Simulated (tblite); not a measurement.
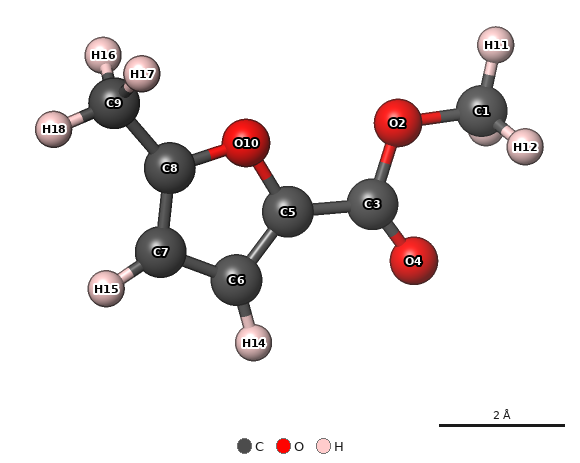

C₇H₈O₃, before the relaxation. A ball-and-stick model, seen at a tilt.

Theory: GFN2-xTB geometry optimisation, gas phase in tblite.

```xyz
18

C     3.3648    0.9132   -0.6429
O     1.9499    0.7201   -0.4780
C     1.6364   -0.4951    0.0820
O     2.4416   -1.3410    0.3940
C     0.1937   -0.6147    0.2274
C    -0.5787   -1.6500    0.7169
C    -1.9255   -1.2397    0.6216
C    -1.9051    0.0236    0.0781
C    -2.9621    0.9833   -0.2823
O    -0.6347    0.4069   -0.1704
H     3.5021    1.9038   -1.0847
H     3.8673    0.8839    0.3251
H     3.7645    0.1689   -1.3152
H    -0.1857   -2.5856    1.1015
H    -2.8070   -1.7915    0.9247
H    -2.9365    1.2126   -1.3416
H    -2.8327    1.9238    0.2743
H    -3.9608    0.5839   -0.0490
```

Question: What does the optimiser find from here?

Answer: Over 40 geometry steps the energy falls by 0.077 eV. The atom that moves furthest after the best rigid fit is H18 (0.071 Å). Largest moves by element: H 0.071 Å, O 0.046 Å, C 0.045 Å. Among the contacts that change: O2–C3 1.374 → 1.342 Å, C5–O10 1.374 → 1.354 Å, C1–O2 1.438 → 1.418 Å, C6–H14 1.085 → 1.070 Å. Bond angles that change, for instance: H12–C1–H13 111.3° → 108.6°, C1–O2–C3 113.0° → 115.6°, O2–C3–C5 109.9° → 112.2°.

The structure at the end:

```xyz
18

C     3.3885    0.8992   -0.6364
O     1.9932    0.7094   -0.4666
C     1.6281   -0.4666    0.0678
O     2.4100   -1.3284    0.3939
C     0.1799   -0.5818    0.2075
C    -0.5673   -1.6217    0.7074
C    -1.9114   -1.2162    0.6136
C    -1.8981    0.0405    0.0658
C    -3.0046    0.9727   -0.2706
O    -0.6378    0.4255   -0.1807
H     3.5087    1.8857   -1.0765
H     3.9000    0.8427    0.3271
H     3.7996    0.1308   -1.2950
H    -0.1824   -2.5455    1.0863
H    -2.7750   -1.7751    0.9103
H    -2.9908    1.2074   -1.3341
H    -2.8913    1.9070    0.2774
H    -3.9580    0.5209   -0.0155
```

The end point in the same view:

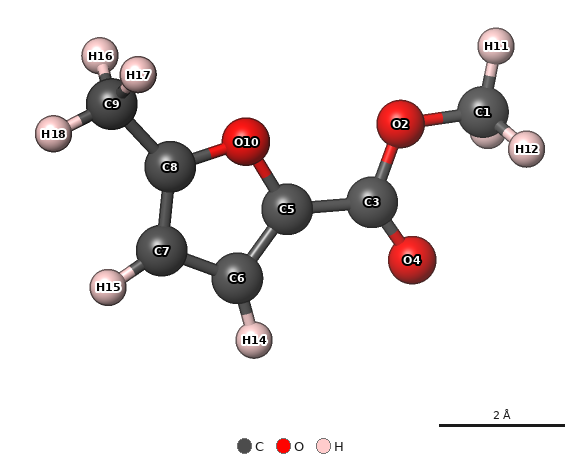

Time and hardware: the GFN2-xTB geometry optimisation behind this (18 atoms in its input) took 0.26 s of wall time on one thread of Arm Neoverse V1, with a peak memory of 0.18 GiB. The host was shared, so the time is rough.
